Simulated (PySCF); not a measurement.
C$_{6}$H$_{7}$ClOSi (SMILES CC(=O)C1=CC=C(Cl)[SiH2]1)

Input file:

```
{"job": {"kind": "uv", "xc": "CAM-B3LYP", "basis": "def2-SVPD", "nstates": 8, "ntriplets": 3}, "charge": 0, "multiplicity": 1}
C     -2.635807     0.238987     0.032595
C     -1.494225    -0.749050     0.057082
O     -1.678003    -1.951789     0.097325
C     -0.135540    -0.231737     0.031418
C      0.269146     1.058089    -0.014780
C      1.692418     1.290311    -0.032166
C      2.448339     0.177742    -0.001548
Cl     4.153738     0.225331    -0.018759
Si     1.353880    -1.394994     0.059657
H     -2.570921     0.899783     0.894274
H     -2.583300     0.842377    -0.871055
H     -3.582386    -0.294202     0.056640
H     -0.401829     1.904884    -0.040615
H      2.083878     2.295921    -0.068133
H      1.546094    -2.111387     1.314386
H      1.526917    -2.191322    -1.148684
```

Launched as:

```sh
OMP_NUM_THREADS=1 python probes_run.py task.json out
```

Geometry: GFN2-xTB.

Theory: CAM-B3LYP/def2-SVPD, SCF density, gas phase (PySCF 2.14.0).

Question: What can the converged electron density and electron localisation function tell about the bonding?

Answer: C–O (1.22 Å): ρ is about 3.3 e/Å³ halfway; the ELF peaks at about 0.85 between the atoms; a multiple bond.
C–C (1.35 Å): ρ is about 2.3 e/Å³ halfway; the ELF peaks at about 0.95 between the atoms (localised, covalent bonding).
C–Cl (1.71 Å): ρ is about 1.5 e/Å³ halfway; the ELF peaks at about 0.90 between the atoms, as expected for a covalent bond.
C–Si (1.89 Å): ρ at the midpoint is about 0.95 e/Å³; the ELF peaks at about 0.95 between the atoms (a shared electron pair).

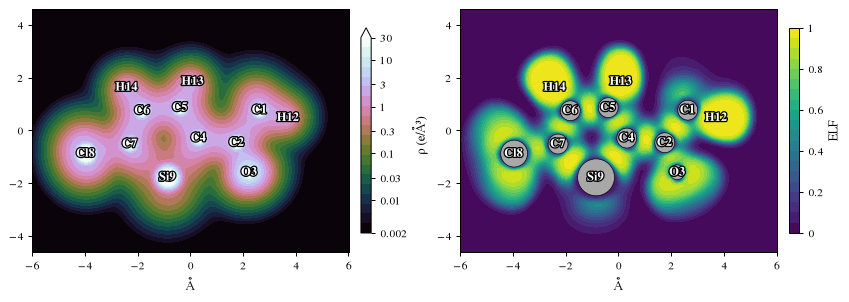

Computed electron density and electron localisation function on the plane of atoms C5, C6 and H14, in this order. Grey discs cover the atomic cores in the ELF map. 

The TDDFT CAM-B3LYP/def2-SVPD run behind this (16 atoms in its input) took 88 s (wall time) on one thread of Intel Xeon Platinum 8259CL, with a peak memory of 1.1 GiB. The host was shared, so the time is rough.
